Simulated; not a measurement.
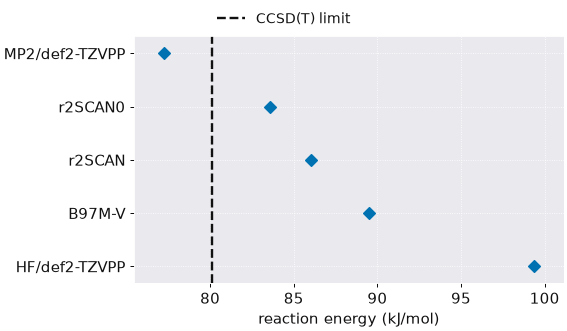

Electronic reaction energy of Si₂NH₆F (N[SiH2][SiH2]F) + NH₃ (N) → Si₂N₂H₈ (N[SiH2][SiH2]N) + HF (F) (SMILES in brackets) at several levels (functionals in def2-TZVPP unless a basis is named), isolated molecules at PBE0-D4 triple-zeta geometries, minima by their frequencies, no zero-point or thermal terms. The line is frozen-core CCSD(T) at the basis limit (MP2 extrapolated from triple and quadruple zeta, plus CCSD(T) less MP2 in a smaller set). No dispersion term is added to r2SCAN0 and r2SCAN. The distance of MP2/def2-TZVPP to the limit includes basis error.

Q: Which level comes closest to the line (CCSD(T) limit), and which misses most?

A: Closest MP2/def2-TZVPP (77.2 kJ/mol), against 80.1 kJ/mol; farthest HF/def2-TZVPP (99.4 kJ/mol).

Q: Give the values.

A:
```csv
level,kJ/mol,less CCSD(T) limit
MP2/def2-TZVPP,77.2,−2.9
r2SCAN0,83.6,3.5
r2SCAN,86.0,5.9
B97M-V,89.5,9.4
HF/def2-TZVPP,99.4,19.3
CCSD(T) limit,80.1,0.0
```

Known limits of this run: one conformer of each flexible molecule.
